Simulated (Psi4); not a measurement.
**C3H6O2 (methyl acetate) at M06-L/6-31G(d) (spherical functions)**

Aim: the energy change on altering one bond length of C3H6O2 (methyl acetate) at M06-L/6-31G* (spherical functions), from 2 runs. 

The calculation is run with Psi4 1.11.

1 further run of the same task is left out (set aside as unsound or not needed).

### Step 1. The system as given

C3H6O2: 11 atoms, total charge 0, spin state singlet. SMILES: `COC(C)=O`. Geometry: relaxed at PBE0-D4/def2-TZVP. This is one conformer, not always the lowest.

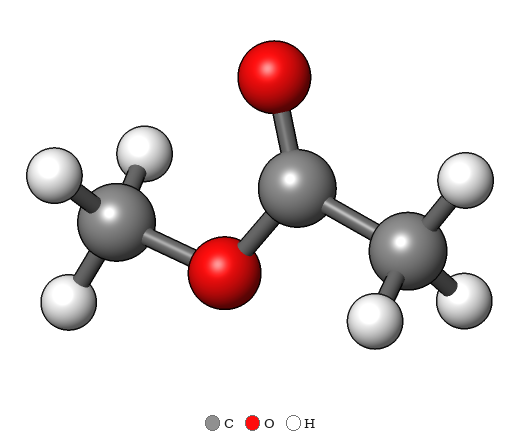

The structure, seen from a chosen angle (carbon grey, oxygen red, hydrogen white).

### Step 2. Energy and forces at M06-L/6-31G(d) (spherical functions)

input.inp reads:

```
memory 1600 MB

molecule molecule1 {
  0 1
  C
  O 1 R2
  C 2 R3 1 A3
  C 3 R4 2 A4 1 D4
  O 3 R5 2 A5 1 D5
  H 1 R6 2 A6 3 D6
  H 1 R7 6 A7 2 D7
  H 1 R8 6 A8 7 D8
  H 4 R9 3 A9 5 D9
  H 4 R10 9 A10 3 D10
  H 4 R11 10 A11 9 D11

  R2 = 1.423492
  R3 = 1.341254
  A3 = 115.21527
  R4 = 1.49751
  A4 = 111.05204
  D4 = 179.95056
  R5 = 1.201058
  A5 = 123.29923
  D5 = -0.01884
  R6 = 1.090885
  A6 = 110.65779
  D6 = -60.29661
  R7 = 1.090927
  A7 = 108.69662
  D7 = -121.70396
  R8 = 1.087752
  A8 = 110.47272
  D8 = -121.35719
  R9 = 1.091585
  A9 = 109.8728
  D9 = 120.60174
  R10 = 1.086851
  A10 = 110.06311
  D10 = 120.69189
  R11 = 1.091554
  A11 = 110.10624
  D11 = -118.10999
  symmetry c1
}

set {
  basis                6-31G*
  reference            rks
  puream               true
  e_convergence        1e-09
  d_convergence        1e-08
  scf_type             pk
  dft_radial_points    99
  dft_spherical_points 590
}

E, wfn = gradient("m06-l", return_wfn=True)
oeprop(wfn, "MAYER_INDICES", "WIBERG_LOWDIN_INDICES", "LOWDIN_CHARGES", title="M06-L")
```

Run with:

```bash
$ psi4 -i input.inp -o input.out -n 1
```

input.out:

```text
Psi4 1.11 release

gradient() will perform analytic gradient computation.

   => Loading Basis Set <=

    Name: 6-31G*
    Role: ORBITAL
    Keyword: BASIS

         ---------------------------------------------------------
                                   SCF
                              RKS Reference
                        1 Threads,   1525 MiB Core
         ---------------------------------------------------------

  ==> Geometry <==

    Molecular point group: c1
    Full point group: C1

    Geometry (in Angstrom), charge = 0, multiplicity = 1:

       Center              X                  Y                   Z               Mass
    ------------   -----------------  -----------------  -----------------  -----------------
         C           -0.000201747487     0.902253270519    -1.634653901695    12.000000000000
         O           -0.000201747487     0.902253270519    -0.211161901695    15.994914619570
         C           -0.000201747487    -0.311197390751     0.360239695414    12.000000000000
[... 7 lines of this table left out ...]
         H           -0.873691037442     0.359340473067     2.186596206454     1.007825032230

  Running in c1 symmetry.

  Rotational constants: A =      0.34491  B =      0.14068  C =      0.10379 [cm^-1]
  Rotational constants: A =  10340.11683  B =   4217.34024  C =   3111.46439 [MHz]
  Nuclear repulsion =  182.525095977565428

  Charge       = 0
  Multiplicity = 1
  Electrons    = 40
  Nalpha       = 20
  Nbeta        = 20

  ==> Algorithm <==

  SCF Algorithm Type is PK.
  DIIS enabled.
  MOM disabled.
  Fractional occupation disabled.
  Guess Type is SAD.
  Energy threshold   = 1.00e-09
  Density threshold  = 1.00e-08
  Integral threshold = 1.00e-12

  ==> Primary Basis <==

  Basis Set: 6-31G*
    Blend: 6-31G*
    Number of shells: 42
    Number of basis functions: 82
    Number of Cartesian functions: 87
    Spherical Harmonics?: true
    Max angular momentum: 2

  ==> DFT Potential <==

   => LibXC <=

    Version 7.1.2

   => Composite Functional: M06-L <=

    M06-L Meta-GGA XC Functional

    Deriv               =              1
    GGA                 =           TRUE
    Meta                =           TRUE

    Exchange Hybrid     =          FALSE
    MP2 Hybrid          =          FALSE

   => Exchange Functionals <=

    1.0000   XC_MGGA_X_M06_L

   => Correlation Functionals <=

    1.0000   XC_MGGA_C_M06_L

   => LibXC Density Thresholds  <==

    XC_MGGA_C_M06_L:  1.00E-12
    XC_MGGA_X_M06_L:  1.00E-15

   => Molecular Quadrature <=

    Radial Scheme          =       TREUTLER
    Pruning Scheme         =           NONE
    Nuclear Scheme         =       TREUTLER

    Blocking Scheme        =         OCTREE
    BS radius alpha        =              1
    Pruning alpha          =              1
    Radial Points          =             99
    Spherical Points       =            590
    Total Points           =         601729
    Total Blocks           =           4272
    Max Points             =            256
    Max Functions          =             82
    Weights Tolerance      =       1.00E-15

  ==> Integral Setup <==

  Using in-core PK algorithm.
   Calculation information:
      Number of atoms:                  11
      Number of AO shells:              42
      Number of primitives:             99
      Number of atomic orbitals:        87
      Number of basis functions:        82

      Integral cutoff                 1.00e-12
      Number of threads:                 1

  Performing in-core PK
  Using 11583812 doubles for integral storage.
  We computed 383197 shell quartets total.
  Whereas there are 408156 unique shell quartets.

  ==> DiskJK: Disk-Based J/K Matrices <==

    J tasked:                  Yes
    K tasked:                   No
    wK tasked:                  No
    Memory [MiB]:              344
    Schwarz Cutoff:          1E-12

  Cached 25.0% of DFT collocation blocks in 0.724 [GiB].

  Minimum eigenvalue in the overlap matrix is 5.4003377451E-03.
  Reciprocal condition number of the overlap matrix is 1.1405859505E-03.
    Using symmetric orthogonalization.

  ==> Pre-Iterations <==

  SCF Guess: Superposition of Atomic Densities via on-the-fly atomic UHF (no occupation information).

   -------------------------
    Irrep   Nso     Nmo
   -------------------------
     A         82      82
   -------------------------
    Total      82      82
   -------------------------

  ==> Iterations <==

                        Total Energy        Delta E     RMS |[F,P]|

   @RKS iter SAD:  -267.73165681174629   -2.67732e+02   0.00000e+00
   @RKS iter   1:  -268.06217294721944   -3.30516e-01   9.65204e-03 ADIIS/DIIS
   @RKS iter   2:  -267.83232008447794    2.29853e-01   1.32443e-02 ADIIS/DIIS
   @RKS iter   3:  -268.30094480982501   -4.68625e-01   4.04986e-03 ADIIS/DIIS
   @RKS iter   4:  -268.34650812235662   -4.55633e-02   8.98455e-04 ADIIS/DIIS
   @RKS iter   5:  -268.34821130741926   -1.70319e-03   4.25430e-04 ADIIS/DIIS
   @RKS iter   6:  -268.34868818615786   -4.76879e-04   6.52796e-05 DIIS
   @RKS iter   7:  -268.34869918802826   -1.10019e-05   1.98112e-05 DIIS
   @RKS iter   8:  -268.34870038489822   -1.19687e-06   4.86298e-06 DIIS
   @RKS iter   9:  -268.34870046243122   -7.75330e-08   5.55406e-07 DIIS
   @RKS iter  10:  -268.34870046336044   -9.29219e-10   1.66496e-07 DIIS
   @RKS iter  11:  -268.34870046344781   -8.73683e-11   6.28905e-08 DIIS
   @RKS iter  12:  -268.34870046346100   -1.31877e-11   1.48935e-08 DIIS
   @RKS iter  13:  -268.34870046346128   -2.84217e-13   1.57085e-09 DIIS
  Energy and wave function converged.

  ==> Post-Iterations <==

   Electrons on quadrature grid:
      Ntotal   =   40.0000002819 ; deviation = 2.819e-07

    Orbital Energies [Eh]
    ---------------------

    Doubly Occupied:

       1A    -19.022144     2A    -18.963312     3A    -10.177044
       4A    -10.107456     5A    -10.061743     6A     -1.074950
       7A     -0.985352     8A     -0.732477     9A     -0.664679
      10A     -0.531045    11A     -0.458539    12A     -0.449425
      13A     -0.435745    14A     -0.395899    15A     -0.379270
      16A     -0.365898    17A     -0.334743    18A     -0.317440
      19A     -0.267779    20A     -0.231721

    Virtual:

      21A     -0.005089    22A      0.101125    23A      0.118024
      24A      0.124855    25A      0.146860    26A      0.150977
      27A      0.161136    28A      0.176637    29A      0.223104
[... 17 lines of this table left out ...]
      81A      3.046891    82A      3.183007

    Final Occupation by Irrep:
              A
    DOCC [    20 ]
    NA   [    20 ]
    NB   [    20 ]

  @RKS Final Energy:  -268.34870046346128

   => Energetics <=

    Nuclear Repulsion Energy =            182.5250959775654280
    One-Electron Energy =                -726.5930582284546517
    Two-Electron Energy =                 311.4500791303485130
    DFT Exchange-Correlation Energy =     -35.7308173429206235
    Empirical Dispersion Energy =           0.0000000000000000
    VV10 Nonlocal Energy =                  0.0000000000000000
    Total Energy =                       -268.3487004634612845

Computation Completed

Properties will be evaluated at   0.000000,   0.000000,   0.000000 [a0]

Properties computed using the SCF density matrix

 Multipole Moments:

 ------------------------------------------------------------------------------------
     Multipole            Electronic (a.u.)      Nuclear  (a.u.)        Total (a.u.)
 ------------------------------------------------------------------------------------

 L = 1.  Multiply by 2.5417464519 to convert [e a0] to [Debye]
 Dipole X            :         -0.0030420            0.0042058            0.0011638
 Dipole Y            :         -1.4126567            2.1054249            0.6927682
 Dipole Z            :         -0.5141680            0.6454786            0.1313106
 Magnitude           :                                                    0.7051040

 ------------------------------------------------------------------------------------

	total time  =         59 seconds =       0.98 minutes

         ------------------------------------------------------------
                                   SCF GRAD
         ------------------------------------------------------------

  ==> Geometry <==

    Molecular point group: c1
    Full point group: C1

    Geometry (in Angstrom), charge = 0, multiplicity = 1:

       Center              X                  Y                   Z               Mass
    ------------   -----------------  -----------------  -----------------  -----------------
         C           -0.000201747487     0.902253270519    -1.634653901695    12.000000000000
         O           -0.000201747487     0.902253270519    -0.211161901695    15.994914619570
         C           -0.000201747487    -0.311197390751     0.360239695414    12.000000000000
[... 7 lines of this table left out ...]
         H           -0.873691037442     0.359340473067     2.186596206454     1.007825032230

  Nuclear repulsion =  182.525095977565428

  ==> Basis Set <==

  Basis Set: 6-31G*
    Blend: 6-31G*
    Number of shells: 42
    Number of basis functions: 82
    Number of Cartesian functions: 87
    Spherical Harmonics?: true
    Max angular momentum: 2

  ==> DirectJKGrad: Integral-Direct SCF Gradients <==

    Gradient:                    1
    J tasked:                  Yes
    K tasked:                   No
    wK tasked:                  No
    Integrals threads:           1
    Schwarz Cutoff:          1E-12

  ==> DFT Potential <==

   => LibXC <=

    Version 7.1.2

   => Composite Functional: M06-L <=

    M06-L Meta-GGA XC Functional

    Deriv               =              1
    GGA                 =           TRUE
    Meta                =           TRUE

    Exchange Hybrid     =          FALSE
    MP2 Hybrid          =          FALSE

   => Exchange Functionals <=

    1.0000   XC_MGGA_X_M06_L

   => Correlation Functionals <=

    1.0000   XC_MGGA_C_M06_L

   => LibXC Density Thresholds  <==

    XC_MGGA_C_M06_L:  1.00E-12
    XC_MGGA_X_M06_L:  1.00E-15

   => Molecular Quadrature <=

    Radial Scheme          =       TREUTLER
    Pruning Scheme         =           NONE
    Nuclear Scheme         =       TREUTLER

    Blocking Scheme        =         OCTREE
    BS radius alpha        =              1
    Pruning alpha          =              1
    Radial Points          =             99
    Spherical Points       =            590
    Total Points           =         601729
    Total Blocks           =           4272
    Max Points             =            256
    Max Functions          =             82
    Weights Tolerance      =       1.00E-15

  -Total Gradient:
     Atom            X                  Y                   Z
    ------   -----------------  -----------------  -----------------
       1        0.000042028257     0.000764007165    -0.000025432202
       2       -0.000006571510    -0.012093646627    -0.001036344091
       3        0.000001548628    -0.003535878359    -0.008471731618
[... 7 lines of this table left out ...]
      11        0.001265400812    -0.001122590831    -0.001953648217

	total time  =          9 seconds =       0.15 minutes

Properties will be evaluated at   0.000000,   0.000000,   0.000000 [a0]

Properties computed using the M06-L density matrix

  Lowdin Charges: (a.u.)
   Center  Symbol    Alpha    Beta     Spin     Total
       1     C     3.10817  3.10817  0.00000 -0.21634
       2     O     4.08500  4.08500  0.00000 -0.16999
       3     C     2.92520  2.92520  0.00000  0.14961
[... 7 lines of this table left out ...]
      11     H     0.42032  0.42032  0.00000  0.15937

  Total alpha = 20.00000, Total beta = 20.00000, Total charge =  0.00000

  Mayer Bond Indices:

  Irrep: 1 Size: 11 x 11

                 1                   2                   3                   4                   5

    1     0.00000000000000     0.85901507452213    -0.00139953485749     0.01364367392490     0.03338166835136
    2     0.85901507452213     0.00000000000000     1.02931399520050    -0.01519821203566     0.07963044896404
    3    -0.00139953485749     1.02931399520050     0.00000000000000     0.96915825260479     1.85257509038079
[... 7 lines of this table left out ...]
   11     0.00031718490798     0.00281127844261    -0.00435761210866     0.91926202439494     0.01627938780962

                 6                   7                   8                   9                  10

    1     0.92503653237813     0.92502345482108     0.93574940498365     0.00031352847130     0.00341020193935
    2     0.00332903067618     0.00333534843395    -0.00618817966333     0.00282717303562     0.00411557417485
    3     0.00081394452495     0.00080178802665     0.00717440107101    -0.00428125278869    -0.01135582710692
[... 7 lines of this table left out ...]
   11     0.00017829499492     0.00008123750666     0.00004056979680    -0.00936177077779    -0.00758406105377

                11

    1     0.00031718490798
    2     0.00281127844261
    3    -0.00435761210866
    4     0.91926202439494
    5     0.01627938780962
    6     0.00017829499492
    7     0.00008123750666
    8     0.00004056979680
    9    -0.00936177077779
   10    -0.00758406105377
   11     0.00000000000000

  Atomic Valences:

 #  #
 Irrep: 1
      1:    3.694491189442367
      2:    1.962991531750890
      3:    3.838443244946934
      4:    3.744557689770623
      5:    2.034449461267088
      6:    0.922643113548716
      7:    0.922657496566729
      8:    0.924198863790415
      9:    0.917546487386677
     10:    0.919661968848513
     11:    0.917666533913321

  Wiberg Bond Indices using Orthogonal Lowdin Orbitals:

  Irrep: 1 Size: 11 x 11

                 1                   2                   3                   4                   5

    1     0.00000000000000     1.12216119192732     0.06559057075977     0.01898645945472     0.03531840980660
    2     1.12216119192732     0.00000000000000     1.37151260297668     0.06767263549815     0.20547937874965
    3     0.06559057075977     1.37151260297668     0.00000000000000     1.08207476361566     2.21898096862629
[... 7 lines of this table left out ...]
   11     0.00040857425795     0.00494378408436     0.03153477546196     0.92406113848683     0.01743313600398

                 6                   7                   8                   9                  10

    1     0.94193367115530     0.94191591900845     0.94744386151281     0.00040003761952     0.00203310271213
    2     0.02993516788000     0.02993509406036     0.02667374038438     0.00498249593253     0.00893928843331
    3     0.00830948238398     0.00831117920840     0.01003362319063     0.03158775050894     0.02942865913548
[... 7 lines of this table left out ...]
   11     0.00017997245507     0.00011554439254     0.00001464148834     0.00754504253256     0.00776589359462

                11

    1     0.00040857425795
    2     0.00494378408436
    3     0.03153477546196
    4     0.92406113848683
    5     0.01743313600398
    6     0.00017997245507
    7     0.00011554439254
    8     0.00001464148834
    9     0.00754504253256
   10     0.00776589359462
   11     0.00000000000000

  Atomic Valences:

 #  #
 Irrep: 1
      1:    4.076191798214566
      2:    2.872235379926740
      3:    4.857364375867791
      4:    4.042002753002767
      5:    2.608709967806343
      6:    1.004730299070989
      7:    1.004737603041392
      8:    1.004315448442815
      9:    0.993895393190941
     10:    0.997352164254163
     11:    0.994002502758205

    Psi4 run time: 0:01:08.28
```

Wall time 70 s (1 thread of Intel Xeon Platinum 8259CL at 2.50GHz (Skylake/Cascade Lake), shared host); peak memory 1.1 GiB.

(Part 1 of 2 ends here.)
